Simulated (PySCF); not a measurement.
# C₅H₃N (SMILES C#C/C=C/C#N): what the fields show

The calculation's input:

```
{"job": {"kind": "nmr", "xc": "PBE0", "basis": "pcSseg-1"}, "charge": 0, "multiplicity": 1}
C      2.533871     0.372553    -0.161810
C      1.371964     0.077944    -0.068973
C      0.016202    -0.266725     0.045895
C     -0.911630     0.115725    -0.845117
C     -2.263175    -0.241109    -0.713507
N     -3.369022    -0.530720    -0.612473
H      3.548734     0.628528    -0.235317
H     -0.255822    -0.867327     0.905494
H     -0.657561     0.717124    -1.708241
```

Run with:

```sh
OMP_NUM_THREADS=1 python probes_run.py task.json out
```

Geometry: GFN2-xTB.

Computed with PySCF, PBE0/pcSseg-1, SCF density, gas phase, non-relativistic.

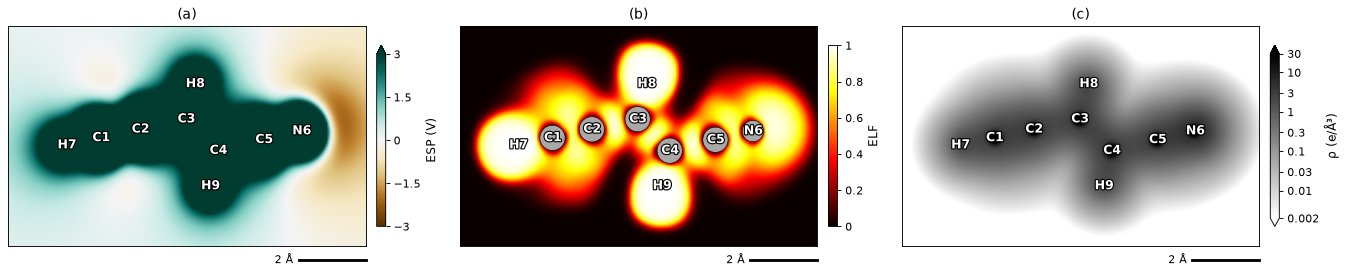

Figure 1. (a) electrostatic potential; (b) electron localisation function; (c) electron density on the molecular plane. Grey discs cover the atomic cores in the ELF map.

Question: Read the bonding off the picture.

Answer: The section cuts through C, N and H sites.
C–N (1.15 Å): ρ at the midpoint is about 3.5 e/Å³; the ELF peaks at about 0.85 between the atoms (a short, multiple covalent bond).
C–C (1.20 Å): ρ is about 2.7 e/Å³ halfway; the ELF peaks at about 0.85 between the atoms; a short, multiple covalent bond.
C–H (1.05 Å): ρ is about 2.1 e/Å³ halfway; the ELF climbs to about 1 towards the hydrogen, as it does in any bond to H: a covalent bond by its length.
C–C (1.34 Å): the density is about 2.2 e/Å³ at the midpoint; the ELF peaks at about 0.95 between the atoms; a short, multiple covalent bond.
The ELF also peaks beside N6, away from the bonds: lone-pair regions.
In this plane, outside the dense part of the molecule, the potential is most negative (−2.1 V) near N6.

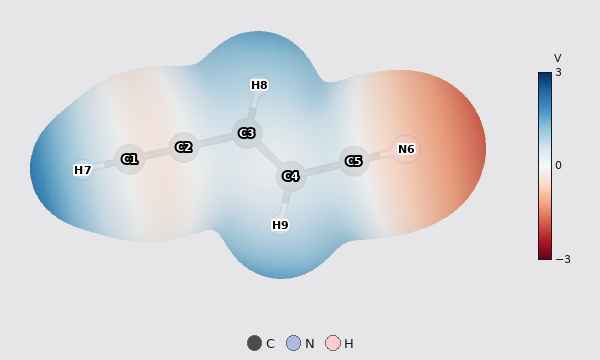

Figure 2. The electrostatic potential painted on the density surface at 0.002 e/bohr³, seen across its widest extent; the colour scale runs from red (negative) to blue (positive).

Question: Where is the surface potential most negative and most positive?

Answer: The most negative region (about −1.8 V) lies over N6, the most positive (about +2.0 V) over H7. N6 is a likely acceptor of a hydrogen bond.

Run time: the PBE0/pcSseg-1 NMR shielding run behind this (9 atoms in its input) needed 34 s (wall time) on one thread (processor not recorded).
